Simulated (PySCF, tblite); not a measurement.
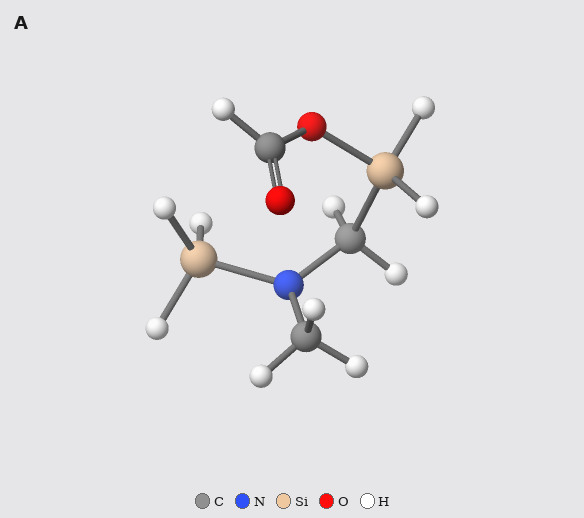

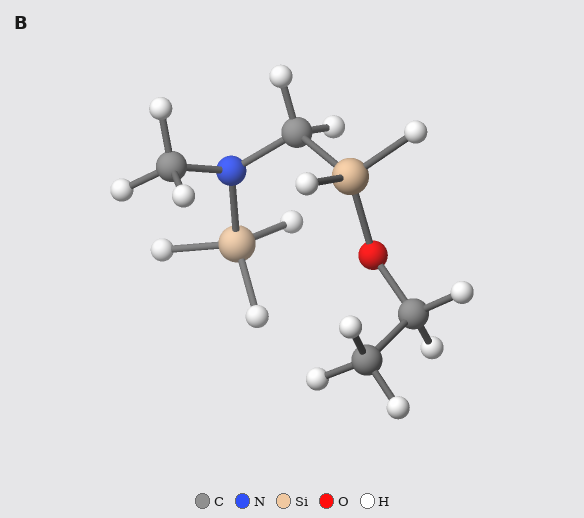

Two related species, optimised with GFN2-xTB; properties computed with PySCF 2.14.0. Both: charge 0, singlet.

Identify both.

A is C3H11NO2Si2 (CN([SiH3])C[SiH2]OC=O), B is C4H15NOSi2 (CCO[SiH2]CN(C)[SiH3]).

Compare them. With PBE0/pcSseg-1: dipole moment (D), HOMO–LUMO gap (eV), HOMO energy (Kohn–Sham orbital) (eV), shielding of N (ppm), Hirshfeld charge of N (e), IAO charge of N (e). With GFN2-xTB: mean N–C length (Å), mean N–Si length (Å).

```
                            quantity      A      B
                   dipole moment (D)   1.74   1.61
                  HOMO–LUMO gap (eV)   6.12   6.63
HOMO energy (Kohn–Sham orbital) (eV)  −6.25  −5.95
                shielding of N (ppm)  260.9  261.4
           Hirshfeld charge of N (e)  −0.17  −0.17
                 IAO charge of N (e)  −0.50  −0.50
                 mean N–C length (Å)  1.444  1.442
                mean N–Si length (Å)  1.718  1.718
```

Each is one conformer, and GFN2-xTB frequency runs at these geometries show minima.

The geometry is semi-empirical. Around Si such bond lengths and angles can be off by a tenth of an ångström or more and by several degrees, and values that hang on the shape move with them.

Wall time of the runs with 19 to 23 atoms in the input: PBE0/pcSseg-1 NMR shielding in PySCF (2 runs), 1.8 to 2.4 min each. They ran on one thread of Intel Xeon at 2.5 GHz. The hosts were shared with other jobs.
